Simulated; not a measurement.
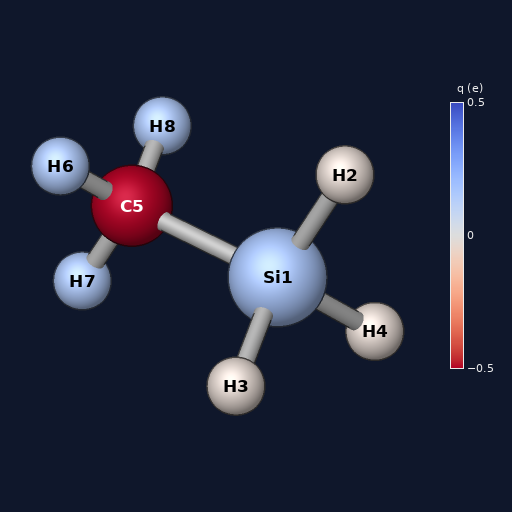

Atoms are coloured by their Mulliken charges. Computed geometry: PBE0-D4/def2-TZVP optimisation. Level of theory: RKS PBE0-D4/def2-TZVP.

List the Mulliken charges.

```json
{"atom": "Si1", "value (e)": "0.16"}
{"atom": "H2", "value (e)": "−0.03"}
{"atom": "H3", "value (e)": "−0.03"}
{"atom": "H4", "value (e)": "−0.03"}
{"atom": "C5", "value (e)": "−0.50"}
{"atom": "H6", "value (e)": "0.14"}
{"atom": "H7", "value (e)": "0.14"}
{"atom": "H8", "value (e)": "0.14"}
```

Mulliken values depend strongly on the basis set and can even reverse the polarity of a bond.

Timing: the PBE0-D4/def2-TZVP vibrational analysis behind this (8 atoms in its input) took 22 s on 4 threads of Arm Neoverse V1. The host was shared with other jobs. The program was a development build.
